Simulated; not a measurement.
# Sn2Ge: one candidate structure, part 2 of 3

Where does Sn2Ge go from the start given, CaC2 type (I4/mmm, No. 139)?

DFT PBE, scalar-relativistic, plane waves, PAW. The steps go on from the part before.

**3. A loose first relaxation**

input.yaml reads:

```yaml
crystal:
  lattice:
    - [-2.231107209, 2.231107209, 3.6592452426]
    - [2.231107209, -2.231107209, 3.6592452426]
    - [2.231107209, 2.231107209, -3.6592452426]
  atoms:
    - { symbol: Sn, position: [0.593, 0.593, 0.0] }
    - { symbol: Sn, position: [0.407, 0.407, 0.0] }
    - { symbol: Ge, position: [0.0, 0.0, 0.0] }
basis:
  ecutwfc: 420
kpoints:
  mp_grid: { grid: [6, 6, 6] }
hamiltonian:
  xc: pbe
scf:
  occupations: { method: gaussian, width: 0.1 }
  lower_state_search: "off"
output:
  forces: true
  stress: true
  eigenvalues: true
relax:
  adjacent_minimum: "off"
  f_tol: 0.04
  max_steps: 70
  cell: { stress_tol: 0.4 }
```

The run is started by

```bash
$ dft run input.yaml --threads 1 --pin off --max-ram 2560MiB --backend cpu --events-out ev --progress --plain --runs-dir out
```

Log:

```text
Warning: RAYON_NUM_THREADS=1 ignored (pool sized by the plan → 1); use --threads N
Engine: dft, x86_64-unknown-linux-gnu
Pseudopotentials: kind: paw
Pseudopotential: Sn, paw, valence charge 14, recommended cutoff 420 eV (normal), Sn.paw
Pseudopotential: Ge, paw, valence charge 14, recommended cutoff 420 eV (normal), Ge.paw
Functional definition: PBE
  parameter kappa = 0.804
  parameter beta = 0.06672455060314922
  exchange = pbe_x(kappa = kappa, mu = beta*pi^2/3)
  correlation = pbe_c(beta = beta)
Crystal: 3 atoms, lattice volume = 72.861 Å³
Basis set: ecut = 420 eV, 1429 PW (Γ), exchange–correlation on 72×72×72 points (8 copies of the dense FFT grid, shifted against one another)
Bands: 26, of which v1, the nominal top of the filled ones, is band 21 counted from 1 (20 counted from 0)
Symmetry: 16 space group operations
Space group: I4/mmm (ITA 139), of the structure as read, at distance tolerance 4.2e-5 Å
k-points: 30 of 216
Non-local potential: Sn, projectors of the file, l = 0: 2, l = 1: 2, l = 2: 2, l = 3: 2
Non-local potential: Ge, projectors of the file, l = 0: 2, l = 1: 2, l = 2: 3, l = 3: 1
PAW form: soft (Blöchl's): semilocal exchange-correlation on the pseudo side does not see the compensation charge
PAW one-centre angular grid: Sn, 590 points (default); XC on 64 Gauss nodes
PAW one-centre angular grid: Ge, 590 points (default); XC on 64 Gauss nodes
Initial density: superposition of atomic densities (neutral atoms: chi_scale 0, normalization atom), corrected by the library's trained network
Initial wavefunctions: pseudopotential atomic-orbital guess
Functional: x = pbe(κ = 0.804, μ = 0.2195149727645171), c = pbe(β = 0.06672455060314922)
SCF iter   1: F=—  HF=-16282.498573 eV  |F-HF|=—  |Δ(HF+E_count)|=         —  Δρ=9.45e-2  dr2=1.21e1  ethr=1.77e-3  ⟨swp⟩=9.5  Hψ=5393  notcnv=0
preconditioner: auto → LDOS  [metal: Δε(μ)=0.068 eV  Ē_g=8.861 eV  σ=0.100 eV  W_gap=0.34  n_scr=14 (ndim 8)  ℏωp=15.1 eV  f_vac=0.070  D(μ)=2.44/eV (n_scr^D=14)  β→1.0]
SCF iter   2: F=—  HF=-16281.114032 eV  |F-HF|=—  |Δ(HF+E_count)|=    1.38e0  Δρ=8.96e-2  dr2=7.02e0  ethr=1.77e-3  ⟨swp⟩=5.7  Hψ=3347  notcnv=0  defer=23
SCF iter   3: F=—  HF=-16278.216864 eV  |F-HF|=—  |Δ(HF+E_count)|=    2.90e0  Δρ=1.45e-2  dr2=2.74e-1  ethr=1.77e-3  ⟨swp⟩=4.3  Hψ=2645  notcnv=0  defer=21
SCF iter   4: F=—  HF=-16278.206715 eV  |F-HF|=—  |Δ(HF+E_count)|=   1.01e-2  Δρ=3.43e-3  dr2=1.78e-2  ethr=6.53e-4  ⟨swp⟩=3.1  Hψ=1723  notcnv=0  defer=23
SCF iter   5: F=—  HF=-16278.205933 eV  |F-HF|=—  |Δ(HF+E_count)|=   7.82e-4  Δρ=9.00e-4  dr2=3.94e-4  ethr=4.24e-5  ⟨swp⟩=2.9  Hψ=1272  notcnv=0  defer=23
SCF iter   6: F=—  HF=-16278.205774 eV  |F-HF|=—  |Δ(HF+E_count)|=   1.59e-4  Δρ=2.29e-4  dr2=3.89e-5  ethr=9.38e-7  ⟨swp⟩=2.1  Hψ=1393  notcnv=0  defer=23
SCF iter   7: F=—  HF=-16278.205589 eV  |F-HF|=—  |Δ(HF+E_count)|=   1.85e-4  Δρ=6.85e-5  dr2=4.50e-6  ethr=9.26e-8  ⟨swp⟩=2.0  Hψ=1405  notcnv=0  defer=23
SCF iter   8: F=—  HF=-16278.205590 eV  |F-HF|=—  |Δ(HF+E_count)|=   1.33e-6  Δρ=2.55e-5  dr2=2.94e-7  ethr=1.07e-8  ⟨swp⟩=2.2  Hψ=1270  notcnv=0  defer=23
SCF iter   9: F=-16278.205590 eV  HF=-16278.205590 eV  |F-HF|=3.13e-8  |Δ(HF+E_count)|=   2.80e-7  Δρ=7.51e-6  dr2=3.94e-8  ethr=2.38e-10  ⟨swp⟩=12.8  Hψ=5026  notcnv=0
SCF 1 converged in 9 iterations: F = -16278.205590 eV  dr2 = 3.94e-8
relax step   1: F+E_penalty+E_count = -16278.20559000 eV  Δ(F+E_penalty+E_count) = +0.000e0 eV  max|allowed force component| = 2.639e2 eV/Å  Δτ_max = 0.0000 Å  P = +266.056 GPa  Ω = 72.861 Å³  (9 SCF iters, dr2 threshold 1.00e-7 eV, accepted)
Crystal: 3 atoms, lattice volume = 73.987 Å³
Basis set: ecut = 420 eV, 1437 PW (Γ), exchange–correlation on 72×72×72 points (8 copies of the dense FFT grid, shifted against one another)
Initial density: handed on by an earlier stage of this run
Initial wavefunctions: those handed on with the density
iter 1 solved again at ethr=5.05e-4 eV; its pass at ethr=3.10e-3 eV (dr2=2.12e-1 eV) is discarded
SCF iter   1: F=—  HF=-16329.502126 eV  |F-HF|=—  |Δ(HF+E_count)|=         —  Δρ=2.78e-2  dr2=2.13e-1  ethr=5.05e-4  ⟨swp⟩=1.3  Hψ=5162  notcnv=0
preconditioner: auto → Kerker (q_TF=auto, 2.483 Å⁻¹)  [metal: Δε(μ)=0.001 eV  Ē_g=21.411 eV  σ=0.100 eV  W_gap=0.00  n_scr=14 (ndim 8)  ℏωp=28.0 eV  f_vac=0.000  D(μ)=2.11/eV (n_scr^D=14)]
SCF iter   2: F=—  HF=-16329.194881 eV  |F-HF|=—  |Δ(HF+E_count)|=   3.07e-1  Δρ=1.35e-2  dr2=5.61e-2  ethr=5.05e-4  ⟨swp⟩=2.8  Hψ=1621  notcnv=0
SCF iter   3: F=—  HF=-16329.161641 eV  |F-HF|=—  |Δ(HF+E_count)|=   3.32e-2  Δρ=4.52e-3  dr2=1.16e-2  ethr=1.34e-4  ⟨swp⟩=2.0  Hψ=1579  notcnv=0  defer=4
SCF iter   4: F=—  HF=-16329.159210 eV  |F-HF|=—  |Δ(HF+E_count)|=   2.43e-3  Δρ=6.33e-4  dr2=4.93e-4  ethr=2.75e-5  ⟨swp⟩=2.1  Hψ=1423  notcnv=0  defer=4
SCF iter   5: F=—  HF=-16329.159143 eV  |F-HF|=—  |Δ(HF+E_count)|=   6.72e-5  Δρ=1.63e-4  dr2=3.17e-5  ethr=1.17e-6  ⟨swp⟩=2.8  Hψ=1326  notcnv=0  defer=4
SCF iter   6: F=—  HF=-16329.159110 eV  |F-HF|=—  |Δ(HF+E_count)|=   3.33e-5  Δρ=7.26e-5  dr2=5.52e-6  ethr=7.54e-8  ⟨swp⟩=2.0  Hψ=1325  notcnv=0  defer=4
SCF iter   7: F=—  HF=-16329.159108 eV  |F-HF|=—  |Δ(HF+E_count)|=   1.54e-6  Δρ=3.43e-5  dr2=1.08e-6  ethr=1.31e-8  ⟨swp⟩=2.0  Hψ=1309  notcnv=0  defer=4
SCF iter   8: F=-16329.159108 eV  HF=-16329.159108 eV  |F-HF|=5.62e-8  |Δ(HF+E_count)|=   4.79e-8  Δρ=1.39e-5  dr2=1.92e-7  ethr=7.14e-10  ⟨swp⟩=7.8  Hψ=3798  notcnv=0
SCF 2 converged in 8 iterations: F = -16329.159108 eV  dr2 = 1.92e-7
relax step   2: F+E_penalty+E_count = -16329.15910809 eV  Δ(F+E_penalty+E_count) = -5.095e1 eV  max|allowed force component| = 4.849e1 eV/Å  Δτ_max = 0.1950 Å  P = +65.891 GPa  Ω = 73.987 Å³  energy of the carried Pulay correction = -4.589e-3 eV  (8 SCF iters, dr2 threshold 3.00e-7 eV, accepted)
Crystal: 3 atoms, lattice volume = 77.497 Å³
Basis set: ecut = 420 eV, 1525 PW (Γ), exchange–correlation on 72×72×72 points (8 copies of the dense FFT grid, shifted against one another)
iter 1 solved again at ethr=1.11e-4 eV; its pass at ethr=3.10e-3 eV (dr2=4.67e-2 eV) is discarded
SCF iter   1: F=—  HF=-16334.071272 eV  |F-HF|=—  |Δ(HF+E_count)|=         —  Δρ=7.53e-3  dr2=4.63e-2  ethr=1.11e-4  ⟨swp⟩=1.5  Hψ=4981  notcnv=0
preconditioner: auto → Kerker (q_TF=auto, 2.463 Å⁻¹)  [metal: Δε(μ)=0.079 eV  Ē_g=20.998 eV  σ=0.100 eV  W_gap=0.41  n_scr=14 (ndim 8)  ℏωp=27.3 eV  f_vac=0.000  D(μ)=1.62/eV (n_scr^D=10)]
SCF iter   2: F=—  HF=-16334.055913 eV  |F-HF|=—  |Δ(HF+E_count)|=   1.54e-2  Δρ=3.37e-3  dr2=1.04e-2  ethr=1.10e-4  ⟨swp⟩=2.0  Hψ=1498  notcnv=0
SCF iter   3: F=—  HF=-16334.053371 eV  |F-HF|=—  |Δ(HF+E_count)|=   2.54e-3  Δρ=9.41e-4  dr2=1.00e-3  ethr=2.47e-5  ⟨swp⟩=2.0  Hψ=1328  notcnv=0
SCF iter   4: F=—  HF=-16334.053219 eV  |F-HF|=—  |Δ(HF+E_count)|=   1.52e-4  Δρ=2.66e-4  dr2=8.55e-5  ethr=2.38e-6  ⟨swp⟩=2.6  Hψ=1238  notcnv=0
SCF iter   5: F=—  HF=-16334.053234 eV  |F-HF|=—  |Δ(HF+E_count)|=   1.52e-5  Δρ=1.55e-4  dr2=2.24e-5  ethr=2.04e-7  ⟨swp⟩=2.0  Hψ=1375  notcnv=0
SCF iter   6: F=—  HF=-16334.053220 eV  |F-HF|=—  |Δ(HF+E_count)|=   1.44e-5  Δρ=4.91e-5  dr2=2.69e-6  ethr=5.33e-8  ⟨swp⟩=2.0  Hψ=1381  notcnv=0
SCF iter   7: F=-16334.053221 eV  HF=-16334.053221 eV  |F-HF|=6.03e-8  |Δ(HF+E_count)|=   1.21e-6  Δρ=1.32e-5  dr2=1.26e-7  ethr=7.14e-10  ⟨swp⟩=4.5  Hψ=3708  notcnv=0
SCF 3 converged in 7 iterations: F = -16334.053221 eV  dr2 = 1.26e-7
relax step   3: F+E_penalty+E_count = -16334.05322122 eV  Δ(F+E_penalty+E_count) = -4.894e0 eV  max|allowed force component| = 3.162e1 eV/Å  Δτ_max = 0.0168 Å  P = +41.927 GPa  Ω = 77.497 Å³  energy of the carried Pulay correction = -1.845e-2 eV  (7 SCF iters, dr2 threshold 3.00e-7 eV, accepted)
[... from here on, the SCF cycles and remarks between the steps are left out ...]
relax step   4: F+E_penalty+E_count = -16338.99237164 eV  Δ(F+E_penalty+E_count) = -4.939e0 eV  max|allowed force component| = 1.415e1 eV/Å  Δτ_max = 0.0624 Å  P = +19.027 GPa  Ω = 80.402 Å³  energy of the carried Pulay correction = -2.944e-2 eV  (7 SCF iters, dr2 threshold 3.00e-7 eV, accepted)
relax step   5: F+E_penalty+E_count = -16341.05631188 eV  Δ(F+E_penalty+E_count) = -2.064e0 eV  max|allowed force component| = 6.763e0 eV/Å  Δτ_max = 0.0551 Å  P = +7.877 GPa  Ω = 81.867 Å³  energy of the carried Pulay correction = -3.483e-2 eV  (7 SCF iters, dr2 threshold 3.00e-7 eV, accepted)
relax step   6: F+E_penalty+E_count = -16342.06877909 eV  Δ(F+E_penalty+E_count) = -1.012e0 eV  max|allowed force component| = 3.148e0 eV/Å  Δτ_max = 0.0575 Å  P = +2.197 GPa  Ω = 81.449 Å³  energy of the carried Pulay correction = -3.330e-2 eV  (7 SCF iters, dr2 threshold 3.00e-7 eV, accepted)
relax step   7: F+E_penalty+E_count = -16342.55391422 eV  Δ(F+E_penalty+E_count) = -4.851e-1 eV  max|allowed force component| = 1.301e0 eV/Å  Δτ_max = 0.0579 Å  P = -0.216 GPa  Ω = 79.418 Å³  energy of the carried Pulay correction = -2.576e-2 eV  (7 SCF iters, dr2 threshold 3.00e-7 eV, accepted)
relax step   8: F+E_penalty+E_count = -16342.76470102 eV  Δ(F+E_penalty+E_count) = -2.108e-1 eV  max|allowed force component| = 3.774e-1 eV/Å  Δτ_max = 0.0503 Å  P = +0.710 GPa  Ω = 75.659 Å³  energy of the carried Pulay correction = -1.127e-2 eV  (6 SCF iters, dr2 threshold 3.00e-7 eV, accepted)
relax step   9: F+E_penalty+E_count = -16342.78176149 eV  Δ(F+E_penalty+E_count) = -1.706e-2 eV  max|allowed force component| = 1.938e-1 eV/Å  Δτ_max = 0.0065 Å  P = -0.181 GPa  Ω = 75.569 Å³  energy of the carried Pulay correction = -1.091e-2 eV  (5 SCF iters, dr2 threshold 3.00e-7 eV, accepted)
relax step  10: F+E_penalty+E_count = -16342.78210764 eV  Δ(F+E_penalty+E_count) = -3.462e-4 eV  max|allowed force component| = 8.452e-2 eV/Å  Δτ_max = 0.0127 Å  P = -0.642 GPa  Ω = 76.345 Å³  energy of the carried Pulay correction = -1.397e-2 eV  (5 SCF iters, dr2 threshold 3.00e-7 eV, accepted)
relax step  11: F+E_penalty+E_count = -16342.78647647 eV  Δ(F+E_penalty+E_count) = -4.369e-3 eV  max|allowed force component| = 3.049e-2 eV/Å  Δτ_max = 0.0072 Å  P = -0.149 GPa  Ω = 75.883 Å³  energy of the carried Pulay correction = -1.215e-2 eV  (5 SCF iters, dr2 threshold 3.00e-7 eV, accepted)
relax step  12: F+E_penalty+E_count = -16342.84919859 eV  Δ(F+E_penalty+E_count) = -6.272e-2 eV  max|allowed force component| = 2.297e-2 eV/Å  Δτ_max = 0.0000 Å  P = +0.472 GPa  Ω = 75.883 Å³  stress off target by 2.53e0 GPa  SCF on the basis re-selected at this cell (its energy is not comparable with the rows above)  (7 SCF iters)
relax step  13: F+E_penalty+E_count = -16342.86812677 eV  Δ(F+E_penalty+E_count) = -1.893e-2 eV  max|allowed force component| = 3.270e-2 eV/Å  Δτ_max = 0.0094 Å  P = +0.462 GPa  Ω = 75.268 Å³  energy of the carried Pulay correction = +1.122e-4 eV  (5 SCF iters, dr2 threshold 3.00e-7 eV, accepted)
relax step  14: F+E_penalty+E_count = -16342.88391322 eV  Δ(F+E_penalty+E_count) = -1.579e-2 eV  max|allowed force component| = 5.104e-2 eV/Å  Δτ_max = 0.0150 Å  P = +0.443 GPa  Ω = 74.309 Å³  energy of the carried Pulay correction = +2.706e-4 eV  (6 SCF iters, dr2 threshold 3.00e-7 eV, accepted)
relax step  15: F+E_penalty+E_count = -16342.88800552 eV  Δ(F+E_penalty+E_count) = -4.092e-3 eV  max|allowed force component| = 1.834e-2 eV/Å  Δτ_max = 0.0002 Å  P = +0.173 GPa  Ω = 74.390 Å³  energy of the carried Pulay correction = +2.483e-4 eV  (5 SCF iters, dr2 threshold 3.00e-7 eV, accepted)
iter 1 solved again at ethr=3.17e-7 eV; its pass at ethr=3.10e-3 eV (dr2=1.33e-4 eV) is discarded
SCF iter   1: F=—  HF=-16342.885314 eV  |F-HF|=—  |Δ(HF+E_count)|=         —  Δρ=8.33e-4  dr2=1.18e-5  ethr=3.17e-7  ⟨swp⟩=2.7  Hψ=5164  notcnv=0
preconditioner: auto → none  [insulator: Δε(μ)=0.108 eV  Ē_g=20.338 eV  σ=0.100 eV  W_gap=0.54  n_scr=14 (ndim 8)  ℏωp=27.9 eV  f_vac=0.000  D(μ)=1.35/eV (n_scr^D=10)  ε∞_Penn≈2.9]
SCF iter   2: F=—  HF=-16342.887251 eV  |F-HF|=—  |Δ(HF+E_count)|=   1.94e-3  Δρ=4.16e-4  dr2=3.02e-6  ethr=2.81e-8  ⟨swp⟩=2.1  Hψ=988  notcnv=0
SCF iter   3: F=—  HF=-16342.887876 eV  |F-HF|=—  |Δ(HF+E_count)|=   6.25e-4  Δρ=3.13e-5  dr2=6.04e-7  ethr=7.20e-9  ⟨swp⟩=2.4  Hψ=1151  notcnv=0
SCF iter   4: F=—  HF=-16342.887878 eV  |F-HF|=—  |Δ(HF+E_count)|=   2.35e-6  Δρ=6.06e-6  dr2=3.90e-8  ethr=1.44e-9  ⟨swp⟩=2.0  Hψ=1408  notcnv=0
SCF iter   5: F=-16342.887878 eV  HF=-16342.887878 eV  |F-HF|=1.50e-9  |Δ(HF+E_count)|=   7.05e-8  Δρ=1.12e-6  dr2=3.54e-10  ethr=4.57e-12  ⟨swp⟩=3.7  Hψ=2997  notcnv=0
SCF 16 converged in 5 iterations: F = -16342.887878 eV  dr2 = 3.54e-10
relax step  16: F+E_penalty+E_count = -16342.88787840 eV  Δ(F+E_penalty+E_count) = +1.271e-4 eV  max|allowed force component| = 1.847e-2 eV/Å  Δτ_max = 0.0000 Å  P = +0.182 GPa  Ω = 74.390 Å³  stress off target by 2.69e-1 GPa  SCF on the basis re-selected at this cell (its energy is not comparable with the rows above)  (5 SCF iters)
basis re-selected at this cell: Δ(F+E_penalty+E_count) = +1.271e-4 eV, ΔP = +0.008 GPa vs the last step (what re-selecting the basis moved, of the pressure what is left beyond the Pulay correction that the steps carried, after the strain that the cell walked since its last selection, with what the two solves' SCF thresholds leave and, on support functions, any second-order correction that the steps lacked; it is no measure of the basis error at this ecutwfc). This SCF's stress stands 2.69e-1 GPa from its target on what of the cell is left free (relax.cell.stress_tol is 4.00e-1 GPa) and its largest allowed force component is 1.85e-2 eV/Å (relax.f_tol is 4.00e-2 eV/Å): within both
SCF converged after 5 iterations
Free energy (F): -16342.887878 eV
Harris-Foulkes:  -16342.887878 eV  (|F-HF|=1.50e-9)
Internal energy: -16342.881153 eV  (E = F + TS)
E sigma→0 (E₀):  -16342.884516 eV
Entropy (-TS):   -0.006725 eV (-2.242 meV/atom)
Fermi energy:    10.799609 eV
--- Per-component energies (eV) ---
  E_band       = -285.064285
  E_kinetic    = 481.484912
  E_local      = -3873.599023  (includes V_loc(G=0)·N_el)
  E_nonlocal   = 349.317436
  E_hartree    = 2013.126464
  E_xc         = -840.876696
  E_vxc        = -256.510039  (∫ρ·V_xc dr)
  E_paw        = -10285.979925  (= ΣΔE_a)
  E_vpaw       = -1012.010501  (= ΣTr[D̂ρ^β])
  E_aug_tail   = 0.000358  (compensation charges beyond the density's cutoff)
  E_ewald      = -4186.354680
  E_smearing   = -0.006725  (= −TS)
  E_closure    = 0.000000  (closes the sum)
  Σ components = -16342.887878   (vs F -16342.887878, Δ=0.00e0)
--- Forces (eV/Å), atoms counted from 1 ---
  atom   1  Sn     0.00000000     0.00000000     0.01847399
  atom   2  Sn     0.00000000     0.00000000    -0.01847399
  atom   3  Ge     0.00000000     0.00000000     0.00000000
  max |Σ_I F_I| component: 5.20e-18 eV/Å
--- Stress (GPa, compression-positive) ---
        0.269044      -0.000000       0.000000
       -0.000000       0.269044       0.000000
        0.000000       0.000000       0.007181
  P = ⅓ Tr σ = 0.1818 GPa (1.818 kbar)
--- Band table (eV; the first three rows and the last of 30) ---
  k-point 0: bands = ["-14.0138", "-14.0090", "-14.0090", "-14.0010", "-13.9998", "-10.8516", "-10.8448", "-10.8412", "-10.8192", "-10.8192", "-10.7904", "-10.7703", "-10.7703", "-10.7673", "-10.7151", "-0.9118", "4.8998", "5.6872", "9.4107", "10.3862", "10.5898", "10.5898", "11.2626", "11.2626", "15.2088", "15.5083"]
  k-point 1: bands = ["-14.0128", "-14.0098", "-14.0096", "-14.0009", "-13.9983", "-10.8739", "-10.8418", "-10.8411", "-10.8226", "-10.8103", "-10.7831", "-10.7745", "-10.7673", "-10.7518", "-10.7085", "-0.3585", "4.9706", "5.9761", "7.7873", "8.2225", "9.3625", "9.8381", "13.4428", "13.8688", "14.6112", "17.2680"]
  k-point 2: bands = ["-14.0110", "-14.0109", "-14.0107", "-14.0032", "-13.9929", "-10.9008", "-10.8451", "-10.8409", "-10.8127", "-10.7907", "-10.7810", "-10.7734", "-10.7545", "-10.7480", "-10.7022", "1.2587", "4.3821", "5.5623", "7.9464", "8.2608", "8.4239", "8.5839", "8.8435", "14.8058", "15.0443", "17.0740"]
  k-point 29: bands = ["-14.0143", "-14.0092", "-14.0092", "-14.0011", "-13.9997", "-10.9151", "-10.8636", "-10.8636", "-10.8572", "-10.8413", "-10.7618", "-10.7232", "-10.7232", "-10.7187", "-10.7113", "0.4071", "1.0198", "7.1434", "9.1867", "9.1867", "12.6409", "13.9891", "14.1621", "14.6721", "15.1498", "15.1498"]
--- Relaxed structure (14 steps of the walk, 14 accepted, 2 SCFs on fresh bases) ---
  F+E_penalty+E_count = -16342.88787840 eV   max|allowed force component| = 1.847e-2 eV/Å   (the final SCF, on the basis selected at the relaxed cell)
  cell:  # Å, volume = 74.3898 Å³
    - [-1.9453836636674415, 1.9453836636674415, 4.914084570117315]
    - [1.9453836636674415, -1.9453836636674415, 4.914084570117315]
    - [1.9453836636674415, 1.9453836636674415, -4.914084570117315]
  atoms:
    - { symbol: Sn, position: [0.6608642159445887, 0.6608642159445887, -1.5609615903875767e-33] }
    - { symbol: Sn, position: [0.3391357840554113, 0.3391357840554113, -7.509529759058007e-35] }
    - { symbol: Ge, position: [-6.481370050581485e-18, -6.481370050581485e-18, -5.214839839767816e-34] }
```

It took 2.5 min on 1 thread of an x86-64 CPU, shared host; peak memory 0.43 GiB.

The steps of the relaxation:

| step | energy from step 1 (eV/cell) | largest force component (eV/Å) | pressure (GPa) | volume (Å³) |
| --- | --- | --- | --- | --- |
| 1 | 0.0000 | 263.8995 | 266.06 | 72.86 |
| 2 | -50.9535 | 48.4879 | 65.89 | 73.99 |
| 3 | -55.8476 | 31.6225 | 41.93 | 77.50 |
| 4 | -60.7868 | 14.1487 | 19.03 | 80.40 |
| 5 | -62.8507 | 6.7629 | 7.88 | 81.87 |
| 6 | -63.8632 | 3.1479 | 2.20 | 81.45 |
| 7 | -64.3483 | 1.3013 | -0.22 | 79.42 |
| 8 | -64.5591 | 0.3774 | 0.71 | 75.66 |
| 9 | -64.5762 | 0.1938 | -0.18 | 75.57 |
| 10 | -64.5765 | 0.0845 | -0.64 | 76.35 |
| 11 | -64.5809 | 0.0305 | -0.15 | 75.88 |
| 12 | -64.6436 | 0.0230 | 0.47 | 75.88 |
| 13 | -64.6625 | 0.0327 | 0.46 | 75.27 |
| 14 | -64.6783 | 0.0510 | 0.44 | 74.31 |
| 15 | -64.6824 | 0.0183 | 0.17 | 74.39 |
| 16 | -64.6823 | 0.0185 | 0.18 | 74.39 |

Step 1 is the start. Steps 12, 16 each repeat the geometry before them on a plane-wave basis chosen anew, so the energy can jump there without any move.

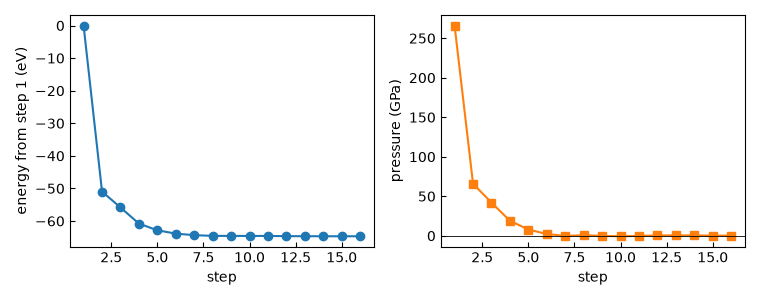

Energy and pressure along the relaxation.

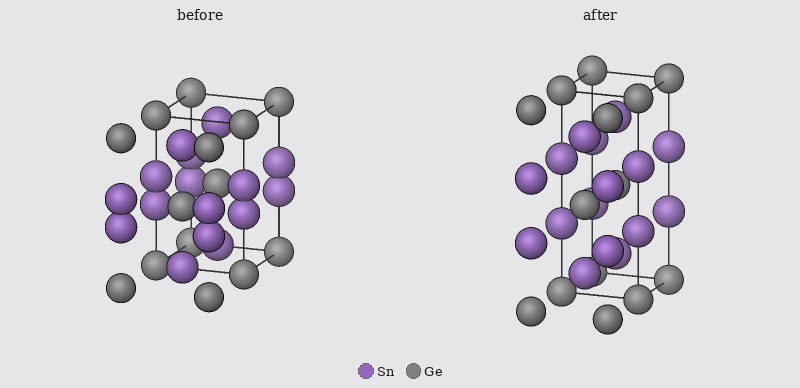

The structure before (left) and after (right) the relaxation, drawn at the same scale.

Lengths and angles in the start's conventional setting:

|  | before | after | change |
| --- | --- | --- | --- |
| a (Å) | 4.462 | 3.891 | -12.8 % |
| b (Å) | 4.462 | 3.891 | -12.8 % |
| c (Å) | 7.318 | 9.828 | +34.3 % |
| volume (Å³/atom) | 24.29 | 24.80 | +2.1 % |
| shortest distance (Å) | 1.361 | 3.162 | +132.3 % |
| space group (0.01 Å) | I4/mmm | I4/mmm | same |

The run keeps the 16 symmetry operations of the start, so it could not have lowered the symmetry.

[end of part 2 of 3]
